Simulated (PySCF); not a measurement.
# C₆H₆O₂Si: reorganisation energies

Aim: compute the reorganisation energies of C₆H₆O₂Si (`O=C1C=CC(=O)C([SiH3])=C1`).

Computed with PySCF 2.14.0 and routines of our own; the level stands in each step. Atoms count from 0.

## 1. The starting structure

15 atoms, charge 0, multiplicity 1; geometry from: GFN2-xTB.

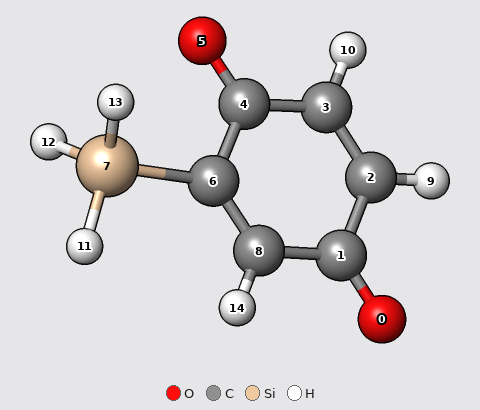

The starting geometry (oxygen red, carbon grey, silicon light orange, hydrogen white).

## 2. Geometry optimisation at HF/def2-SV(P)

What the job is given:

```
{"job": {"xc": "HF", "basis": "def2-SV(P)", "grid": 1, "kind": "geom"}, "charge": 0, "multiplicity": 1}
O     -2.268930     2.237165     0.034648
C     -1.600671     1.221464     0.027517
C     -2.221337    -0.121111     0.058296
C     -1.490943    -1.238036     0.051821
C     -0.019072    -1.190509     0.011283
O      0.669628    -2.195126     0.003743
C      0.618287     0.134928    -0.019833
Si     2.512627     0.016618    -0.068544
C     -0.128329     1.246085    -0.011603
H     -3.302137    -0.139955     0.088141
H     -1.938905    -2.222194     0.076456
H      3.005558     1.395247    -0.097212
H      2.886374    -0.695243    -1.285913
H      2.949962    -0.670124     1.142119
H      0.323476     2.228783    -0.032829
```

Started as:

```bash
$ OMP_NUM_THREADS=1 python excited_run.py task.json out
```

This one command runs all jobs of the session in turn.

The log of the run:

```text
step   0  E = -668.92892777  max force = 0.040466
step   1  E = -668.93404271  max force = 0.010213
step   2  E = -668.93345631  max force = 0.014883
step   3  E = -668.93450355  max force = 0.005883
step   4  E = -668.93441005  max force = 0.005875
step   5  E = -668.93467777  max force = 0.001165
step   6  E = -668.93462921  max force = 0.003101
step   7  E = -668.93469542  max force = 0.000484
step   8  E = -668.93469728  max force = 0.000191
optimisation converged
```

It took 41 s on 1 thread of Arm Neoverse V1, shared host; peak memory 0.6 GiB.

Step by step: (the energy doesn't fall at every step)

```csv
step,energy from step 0 (eV),largest force component (eV/Å)
0,0.0000,2.0808
1,-0.1392,0.5252
2,-0.1232,0.7653
3,-0.1517,0.3025
4,-0.1492,0.3021
5,-0.1565,0.0599
6,-0.1551,0.1595
7,-0.1569,0.0249
8,-0.1570,0.0098
```

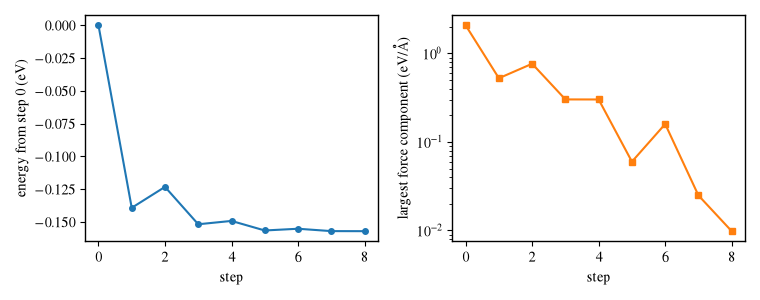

Energy and force, step by step.

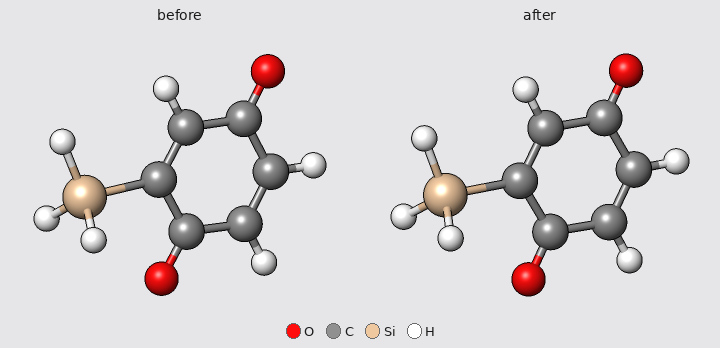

The geometry before (left) and after (right).

Close pairs (by a distance rule), those that changed most:

```csv
bond,before (Å),after (Å),change (Å)
O0–C1,1.216,1.188,-0.027
C4–O5,1.218,1.191,-0.027
C4–C6,1.471,1.498,+0.027
Si7–H12,1.459,1.480,+0.021
Si7–H13,1.459,1.480,+0.021
C1–C8,1.473,1.494,+0.021
Si7–H11,1.464,1.484,+0.020
C3–C4,1.473,1.491,+0.018
```

The next job starts from the end point, and lists it.

```csv
at the end point,value
point group (found at 0.08 Å tolerance),Cs
"rotational constants (GHz, main isotopes)","2.340, 1.087, 0.749"
dipole moment (D),0.34
```

## 3. Relaxation after adding or removing an electron (C₆H₆O₂Si+ (doublet)): UKS HF/def2-SV(P)

What the job is given:

```
{"job": {"kind": "ionopt", "ions": [1], "xc": "HF", "basis": "def2-SV(P)", "grid": 1}, "charge": 1, "multiplicity": 2}
O     -2.184321     2.239141     0.032483
C     -1.575887     1.218386     0.027398
C     -2.261346    -0.103199     0.060108
C     -1.568436    -1.234634     0.053855
C     -0.078016    -1.236317     0.013848
O      0.533581    -2.258020     0.008344
C      0.632693     0.081507    -0.019275
Si     2.531927     0.038164    -0.069464
C     -0.082104     1.207429    -0.012363
H     -3.342847    -0.079476     0.088821
H     -2.039989    -2.208252     0.077095
H      2.994117     1.448048    -0.096909
H      2.998599    -0.660359    -1.288288
H      3.063241    -0.634343     1.137474
H      0.374226     2.189602    -0.035152
```

Level: UKS HF/def2-SV(P) geometry optimisation of the ion from the geometry of its parent, gas phase.

The log of the run:

```text
step       E/Eh        max force   <S^2>
  0    -668.58181709   0.072295   1.2301
  1    -668.59346349   0.019236   1.3947
  2    -668.59691724   0.017126   1.4157
  3    -668.59638618   0.018607   1.4377
  4    -668.59796083   0.011010   1.4361
  5    -668.59788221   0.015152   1.4286
  6    -668.59842344   0.011064   1.4374
  7    -668.59867637   0.008208   1.4354
  8    -668.59887394   0.005707   1.4130
  9    -668.59896266   0.002711   1.4034
 10    -668.59901172   0.001647   1.3884
 11    -668.59901668   0.001074   1.3838
 12    -668.59902295   0.000457   1.3835
 13    -668.59902361   0.000297   1.3834
optimisation converged
```

Wall time 2.9 min (1 thread of Arm Neoverse V1, shared host); peak memory 0.65 GiB.

In short:

```csv
quantity,value
geometry moved (RMSD),0.041 Å
⟨S²⟩,1.383
```

Bonds of the start that changed most:

```csv
bond,start (Å),end (Å)
O0–C1,1.188,1.265
C4–O5,1.191,1.265
C6–Si7,1.900,1.958
C8–C1,1.494,1.439
C6–C8,1.334,1.388
C4–C6,1.498,1.453
```

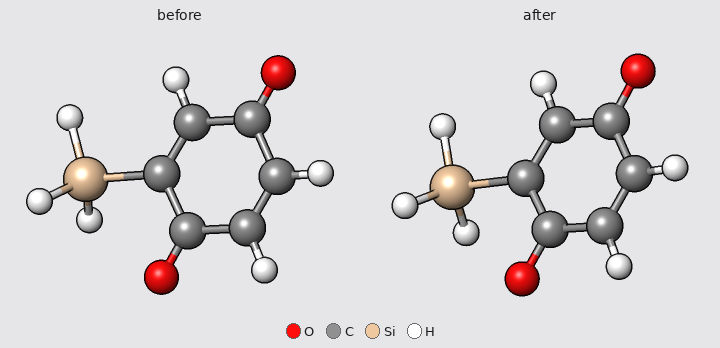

Before and after.

Mulliken spin populations:

O0 0.82; C1 -0.66; C2 -0.01; C3 0.11; C4 -0.68; O5 0.82; C6 0.28; Si7 -0.02; C8 0.35; H9 0.00; H10 0.00; H11 0.00; H12 0.00; H13 0.00; H14 -0.02

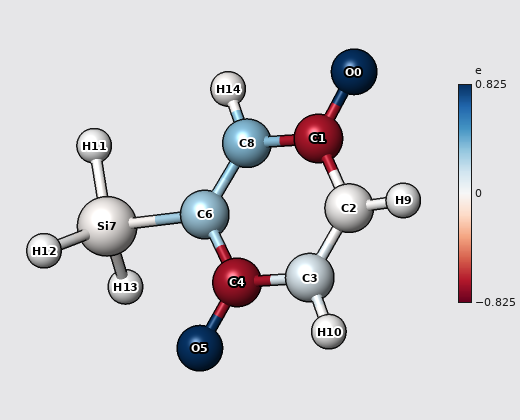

Mulliken spin populations, as colours on the atoms.

## 4. Relaxation after adding or removing an electron (C₆H₆O₂Si− (doublet)): UKS HF/def2-SV(P)

The job, as its differences from that of step 3:

```diff
@@ -1,2 +1,2 @@
-{"job": {"kind": "ionopt", "ions": [1], "xc": "HF", "basis": "def2-SV(P)", "grid": 1}, "charge": 1, "multiplicity": 2}
+{"job": {"kind": "ionopt", "ions": [-1], "xc": "HF", "basis": "def2-SV(P)", "grid": 1}, "charge": -1, "multiplicity": 2}
 O     -2.184321     2.239141     0.032483
```

Level: UKS HF/def2-SV(P) geometry optimisation of the ion from the geometry of its parent, gas phase.

The log of the run:

```text
step       E/Eh        max force   <S^2>
  0    -668.95658105   0.098237   0.8291
  1    -668.97663081   0.011678   0.8844
  2    -668.97746288   0.009479   0.8759
  3    -668.97756368   0.006276   0.8668
  4    -668.97787055   0.002543   0.8727
  5    -668.97784565   0.004116   0.8700
  6    -668.97791092   0.000692   0.8707
  7    -668.97791601   0.000266   0.8709
optimisation converged
```

It took 78 s on 1 thread of Arm Neoverse V1, shared host; peak memory 0.71 GiB.

In short:

```csv
quantity,value
geometry moved (RMSD),0.056 Å
⟨S²⟩,0.871
```

Bonds of the start that changed most:

```csv
bond,start (Å),end (Å)
C8–C1,1.494,1.440
O0–C1,1.188,1.241
C4–C6,1.498,1.446
C4–O5,1.191,1.239
C6–C8,1.334,1.376
C3–C4,1.491,1.452
```

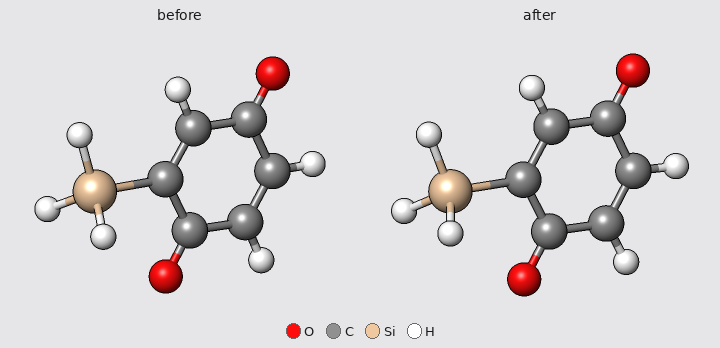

Before and after.

## 5. Reorganisation energies: UKS HF/def2-SV(P)

The job, as its differences from that of step 4:

```diff
@@ -1,2 +1,2 @@
-{"job": {"kind": "ionopt", "ions": [-1], "xc": "HF", "basis": "def2-SV(P)", "grid": 1}, "charge": -1, "multiplicity": 2}
+{"job": {"kind": "reorg", "ions": [1, -1], "xc": "HF", "basis": "def2-SV(P)", "grid": 1}, "charge": 0, "multiplicity": 1}
 O     -2.184321     2.239141     0.032483
```

With the program's defaults for keys left out, this is: UKS HF/def2-SV(P) four-point reorganisation energy, gas phase.

The log of the run:

```text
final grid: 62688 points
cycle   1  E = -668.6360400409  dE =  2.343e+00  |g| = 1.069e+00  |ddm| = 4.383e+00
cycle   2  E = -668.7699290826  dE = -1.339e-01  |g| = 9.170e-01  |ddm| = 2.213e+00
cycle   3  E = -668.9296620367  dE = -1.597e-01  |g| = 9.696e-02  |ddm| = 1.248e+00
cycle   4  E = -668.9342569363  dE = -4.595e-03  |g| = 2.708e-02  |ddm| = 2.542e-01
cycle   5  E = -668.9346137998  dE = -3.569e-04  |g| = 1.088e-02  |ddm| = 9.143e-02
cycle   6  E = -668.9346841512  dE = -7.035e-05  |g| = 4.755e-03  |ddm| = 4.258e-02
cycle   7  E = -668.9346961970  dE = -1.205e-05  |g| = 1.463e-03  |ddm| = 1.872e-02
cycle   8  E = -668.9346971571  dE = -9.602e-07  |g| = 5.500e-04  |ddm| = 4.008e-03
cycle   9  E = -668.9346972714  dE = -1.143e-07  |g| = 1.139e-04  |ddm| = 1.112e-03
cycle  10  E = -668.9346972779  dE = -6.485e-09  |g| = 3.564e-05  |ddm| = 3.055e-04
cycle  11  E = -668.9346972785  dE = -5.630e-10  |g| = 1.073e-05  |ddm| = 7.423e-05
converged SCF energy = -668.9346972785

hole transfer: vertical 9.6085 eV, relaxation of the ion converged
  adiabatic 9.1341 eV, lambda(ion) 0.4743, lambda(parent) 0.7361, total 1.2104 eV

electron transfer: vertical 0.6714 eV, relaxation of the ion converged
  adiabatic 1.1760 eV, lambda(ion) 0.5046, lambda(parent) 0.5457, total 1.0503 eV
```

Run time: 3 s. Hardware: 1 thread of Arm Neoverse V1, shared host; peak memory 0.64 GiB.

## 6. Results

| quantity | value |
| --- | --- |
| point group | Cs |
| rotational constants (main isotopes) | 2.34, 1.09, 0.75 GHz |
| geometry moved (RMSD) (step 3, UKS HF/def2-SV(P)) | 0.041 Å |
| geometry moved (RMSD) (step 4, UKS HF/def2-SV(P)) | 0.056 Å |
| hole reorganisation energy (step 5, UKS HF/def2-SV(P)) | 1.2104 eV |
| electron reorganisation energy (step 5, UKS HF/def2-SV(P)) | 1.0503 eV |

Relaxing lowered the energy by 0.157 eV in 8 steps; the close pair that moved most is O0–C1, from 1.216 to 1.188 Å. In steps 3, 4 the state is spin-contaminated. In step 3 (relaxation after adding or removing an electron), among the bonds O0–C1 changes most, from 1.188 to 1.265 Å. In step 4 (relaxation after adding or removing an electron), among the bonds C8–C1 changes most, from 1.494 to 1.440 Å. In step 5 the cation is spin-contaminated. In step 5 the anion is spin-contaminated.
